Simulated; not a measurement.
**LuSeI: single-point calculation**

The run: single-point calculation of LuSeI (slab, 3 atoms in the cell). Method and program: DFT, PBE, dispersion d3bj, plane waves, PAW, no spin polarisation.

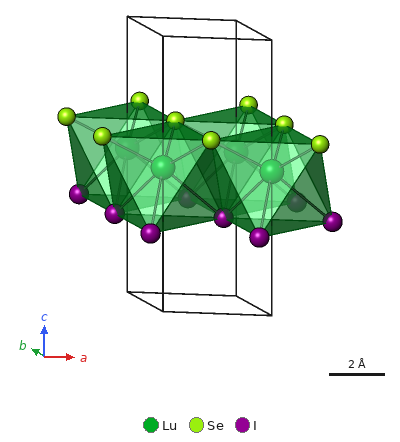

The input geometry (polyhedral view of the cell of the calculation, with the vacuum cut short, seen slightly off an axis; polyhedra are completed across the faces of the cell).

Input
```yaml
crystal:
  lattice:
    - [4.0975479481, 0.0, 0.0]
    - [-2.0487739741, 3.5485806163, 0.0]
    - [0.0, 0.0, 32.0]
  atoms:
    - { symbol: Lu, position: [0.0, 0.0, 0.5075319412] }
    - { symbol: Se, position: [0.3333333333, 0.6666666667, 0.5486357127] }
    - { symbol: I, position: [0.6666666667, 0.3333333333, 0.4438323461] }
  periodic: [true, true, false]
basis:
  ecutwfc: 420
kpoints:
  mp_grid: { grid: [6, 6, 1] }
hamiltonian:
  xc: pbe
  dispersion: d3bj
scf:
  occupations: { method: gaussian, width: 0.02 }
  lower_state_search: "off"
  initial_density: { chi_scale: 0.1 }
output:
  forces: true
  eigenvalues: true
  stress: true
```

Run as:
```bash
dft run input.yaml --threads 2 --pin off --max-ram 5632MiB --backend cpu --events-out ev --progress --plain --runs-dir out
```

Output
```
Engine: dft, aarch64-unknown-linux-gnu
Pseudopotentials: kind: paw
Pseudopotential: Lu, paw, valence charge 25, recommended cutoff 420 eV (normal), Lu.paw
Pseudopotential: Se, paw, valence charge 16, recommended cutoff 420 eV (normal), Se.paw
Pseudopotential: I, paw, valence charge 17, recommended cutoff 420 eV (normal), I.paw
Functional definition: PBE
  parameter kappa = 0.804
  parameter beta = 0.06672455060314922
  exchange = pbe_x(kappa = kappa, mu = beta*pi^2/3)
  correlation = pbe_c(beta = beta)
Crystal: 3 atoms, lattice volume = 465.295 Å³
Basis set: ecut = 420 eV, 9035 PW (Γ), exchange–correlation on 60×60×432 points (8 copies of the dense FFT grid, shifted against one another)
Bands: 35, of which v1, the nominal top of the filled ones, is band 29 counted from 1 (28 counted from 0)
Symmetry: 6 space group operations
Space group: P3m1 (ITA 156), of the structure as read, at distance tolerance 7.7e-5 Å
k-points: 7 of 36 (time reversal used)
Non-local potential: Lu, projectors of the file, l = 0: 3, l = 1: 2, l = 2: 2, l = 3: 3
Non-local potential: Se, projectors of the file, l = 0: 2, l = 1: 2, l = 2: 3, l = 3: 1
Non-local potential: I, projectors of the file, l = 0: 2, l = 1: 2, l = 2: 2, l = 3: 2
PAW form: soft (Blöchl's): semilocal exchange-correlation on the pseudo side does not see the compensation charge
PAW one-centre angular grid: Lu, 590 points (default); XC on 64 Gauss nodes
PAW one-centre angular grid: Se, 590 points (default); XC on 64 Gauss nodes
PAW one-centre angular grid: I, 590 points (default); XC on 64 Gauss nodes
Initial density: superposition of atomic densities (chi_scale 0.1, normalization cell, long waves kept whole (reshape's long-wave potential 2.67 eV rms))
Initial wavefunctions: pseudopotential atomic-orbital guess
Functional: x = pbe(κ = 0.804, μ = 0.2195149727645171), c = pbe(β = 0.06672455060314922)
SCF iter   1: F=—  HF=-27734.171138 eV  |F-HF|=—  |Δ(HF+E_count)|=         —  Δρ=7.35e-2  dr2=1.83e2  ethr=3.10e-3  ⟨swp⟩=14.9  Hψ=1587  notcnv=0
preconditioner: auto → LDOS  [insulator: Δε(μ)=0.033 eV  Ē_g=11.093 eV  σ=0.020 eV  W_gap=0.74  n_scr=60 (ndim 8)  ℏωp=9.4 eV  f_vac=0.775  D(μ)=6.52/eV (n_scr^D=16)  ε∞_Penn≈1.7  β→1.0]
SCF iter   2: F=—  HF=-27727.804372 eV  |F-HF|=—  |Δ(HF+E_count)|=    6.37e0  Δρ=6.15e-2  dr2=3.44e1  ethr=3.10e-3  ⟨swp⟩=18.4  Hψ=2083  notcnv=0  defer=16
preconditioner: auto → Resta (q_TF=auto, 1.928 Å⁻¹)  ε∞=3.0  [insulator: Δε(μ)=0.319 eV  Ē_g=6.623 eV  σ=0.020 eV  W_gap=1.00  n_scr=60 (ndim 8)  ℏωp=9.4 eV  f_vac=0.784  D(μ)=0.00/eV (n_scr^D=0)  ε∞_Penn≈3.0  vacuum switching on, ρ_ref=3.2e-3 e/Å³  β→0.5]
SCF iter   3: F=—  HF=-27720.759941 eV  |F-HF|=—  |Δ(HF+E_count)|=    7.04e0  Δρ=2.26e-2  dr2=6.47e0  ethr=3.10e-3  ⟨swp⟩=10.0  Hψ=1203  notcnv=0  defer=17
SCF iter   4: F=—  HF=-27720.025587 eV  |F-HF|=—  |Δ(HF+E_count)|=   7.34e-1  Δρ=8.96e-3  dr2=1.03e0  ethr=3.10e-3  ⟨swp⟩=8.1  Hψ=784  notcnv=0  defer=18
SCF iter   5: F=—  HF=-27719.870577 eV  |F-HF|=—  |Δ(HF+E_count)|=   1.55e-1  Δρ=4.52e-3  dr2=3.58e-1  ethr=1.77e-3  ⟨swp⟩=5.9  Hψ=540  notcnv=0  defer=20
SCF iter   6: F=—  HF=-27719.815168 eV  |F-HF|=—  |Δ(HF+E_count)|=   5.54e-2  Δρ=2.09e-3  dr2=6.33e-2  ethr=6.17e-4  ⟨swp⟩=7.1  Hψ=558  notcnv=0  defer=19
SCF iter   7: F=—  HF=-27719.806556 eV  |F-HF|=—  |Δ(HF+E_count)|=   8.61e-3  Δρ=7.51e-4  dr2=2.47e-3  ethr=1.09e-4  ⟨swp⟩=7.4  Hψ=575  notcnv=0  defer=19
SCF iter   8: F=—  HF=-27719.806926 eV  |F-HF|=—  |Δ(HF+E_count)|=   3.69e-4  Δρ=2.32e-4  dr2=5.51e-4  ethr=4.26e-6  ⟨swp⟩=6.1  Hψ=687  notcnv=0  defer=15
SCF iter   9: F=—  HF=-27719.806813 eV  |F-HF|=—  |Δ(HF+E_count)|=   1.12e-4  Δρ=8.47e-5  dr2=1.53e-4  ethr=9.51e-7  ⟨swp⟩=2.9  Hψ=425  notcnv=0  defer=15
SCF iter  10: F=—  HF=-27719.806786 eV  |F-HF|=—  |Δ(HF+E_count)|=   2.76e-5  Δρ=1.99e-5  dr2=2.16e-6  ethr=2.64e-7  ⟨swp⟩=3.3  Hψ=390  notcnv=0  defer=14
SCF iter  11: F=—  HF=-27719.806901 eV  |F-HF|=—  |Δ(HF+E_count)|=   1.16e-4  Δρ=7.12e-6  dr2=1.80e-7  ethr=3.73e-9  ⟨swp⟩=3.9  Hψ=678  notcnv=0  defer=14
SCF iter  12: F=-27719.806902 eV  HF=-27719.806902 eV  |F-HF|=4.69e-8  |Δ(HF+E_count)|=   6.79e-8  Δρ=2.63e-6  dr2=3.88e-8  ethr=1.72e-10  ⟨swp⟩=25.3  Hψ=2344  notcnv=0
SCF 1 converged in 12 iterations: F = -27719.806902 eV  dr2 = 3.88e-8
  greatest PAW one-centre occupation: 1.000 electrons in one spin orbital (limit 2), on the Se atom at site 1 (counted from 0), in its partial waves of l = 2
```

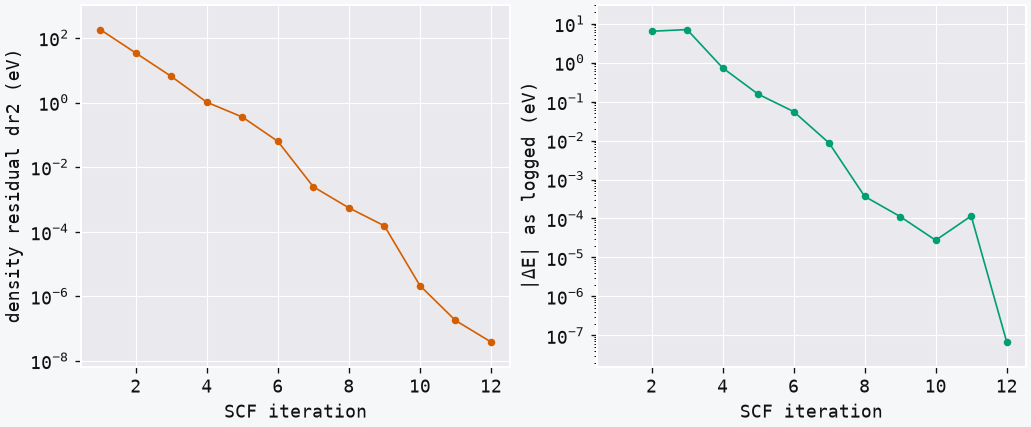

Convergence of the self-consistent field: density residual dr2 and size of the energy change against the SCF iteration. The residual falls at every step.

```
SCF converged after 12 iterations
Free energy (F): -27719.806902 eV
Harris-Foulkes:  -27719.806902 eV  (|F-HF|=4.69e-8)
Internal energy: -27719.806902 eV  (E = F + TS)
E sigma→0 (E₀):  -27719.806902 eV
Fermi energy:    -4.827580 eV
--- Per-component energies (eV) ---
  E_band       = -1643.974908
  E_kinetic    = 725.840668
  E_local      = -146146.716432  (includes V_loc(G=0)·N_el)
  E_nonlocal   = -110.569208
  E_hartree    = 72108.477017
  E_xc         = -451.218454
  E_vxc        = -485.997252  (∫ρ·V_xc dr)
  E_paw        = -14101.148464  (= ΣΔE_a)
  E_vpaw       = 156.509026  (= ΣTr[D̂ρ^β])
  E_aug_tail   = -0.000568  (compensation charges beyond the density's cutoff)
  E_ewald      = 60256.234095
  E_disp       = -0.705556  (pairwise vdW)
  E_smearing   = -0.000000  (= −TS)
  E_closure    = 0.000000  (closes the sum)
  Σ components = -27719.806902   (vs F -27719.806902, Δ=0.00e0)
--- Forces (eV/Å), atoms counted from 1 ---
  atom   1  Lu    -0.00000000    -0.00000000    -0.00047805
  atom   2  Se     0.00000000    -0.00000000     0.00043431
  atom   3  I      0.00000000     0.00000000     0.00025549
  max |Σ_I F_I| component: 2.12e-4 eV/Å
--- 2D stress c σ (N/m, compression-positive) ---
        0.008439       0.000000       0.000000
        0.000000       0.008439       0.000000
        0.000000       0.000000       0.000000
  P = ½ c Tr σ = 0.0084 N/m
--- Band table (eV; the first three rows and the last of 7) ---
  k-point 0: bands = ["-61.4639", "-51.7120", "-51.7120", "-51.7076", "-51.7052", "-51.7052", "-50.3748", "-50.3748", "-50.3742", "-50.3665", "-50.3665", "-32.2091", "-32.1062", "-32.1062", "-18.4917", "-17.3310", "-10.2199", "-10.2199", "-10.2136", "-10.1961", "-10.1858", "-10.1858", "-10.1543", "-9.3440", "-7.5264", "-7.5264", "-6.9125", "-6.2465", "-6.2465", "-2.5814", "-2.5814", "-2.4893", "-1.7667 (-1.7667°)", "-0.7411", "-0.2668"]
  k-point 1: bands = ["-61.4635", "-51.7119", "-51.7119", "-51.7076", "-51.7052", "-51.7051", "-50.3749", "-50.3748", "-50.3741", "-50.3664", "-50.3662", "-32.2045", "-32.1285", "-32.1110", "-18.3570", "-17.2645", "-10.2243", "-10.2143", "-10.2038", "-10.1925", "-10.1884", "-10.1867", "-10.1627", "-9.2223", "-8.0652", "-7.5033", "-7.1944", "-6.6452", "-6.5039", "-2.9168", "-2.2228", "-2.0556 (-2.0556°)", "-1.0960 (-1.0961°)", "-0.8619", "-0.0747"]
  k-point 2: bands = ["-61.4626", "-51.7119", "-51.7117", "-51.7076", "-51.7052", "-51.7050", "-50.3750", "-50.3749", "-50.3739", "-50.3664", "-50.3657", "-32.1958", "-32.1722", "-32.1207", "-18.0847", "-17.1057", "-10.2234", "-10.2070", "-10.2048", "-10.1901", "-10.1885", "-10.1753", "-10.1736", "-9.3208", "-8.8658", "-7.6789", "-7.5725", "-6.7915", "-6.7885", "-3.3141", "-1.9356", "-1.5465", "-0.5676 (-0.5676°)", "-0.0501", "0.0228"]
  k-point 6: bands = ["-61.4620", "-51.7119", "-51.7115", "-51.7075", "-51.7051", "-51.7051", "-50.3750", "-50.3750", "-50.3737", "-50.3659", "-50.3659", "-32.1874", "-32.1747", "-32.1599", "-17.8842", "-16.9569", "-10.2202", "-10.2108", "-10.1929", "-10.1892", "-10.1890", "-10.1718", "-10.1711", "-9.2307", "-9.0354", "-8.3565", "-7.8967", "-7.5375", "-6.7132", "-2.2046", "-2.1053", "-1.9868", "-0.1696", "-0.1349", "0.2471"]
  ° read free of the cell's end (the report's vacuum.weakly_bound_levels)
```

Key numbers

```tsv
quantity	value
outcome	converged
electrons treated	58
free energy	−27719.8069 eV
Fermi energy	−4.828 eV
gap on the k-point mesh	2.84 eV
largest force (length of the vector)	under 0.001 eV/Å
hardware	2 threads of Arm Neoverse N1, 24 GiB of memory available, shared host
wall time	16 s (CPU time 32 s)
peak memory	0.63 GiB
```

Settings chosen away from the usual ones: scf.lower_state_search set to off; scf.initial_density.chi_scale set to 0.1.
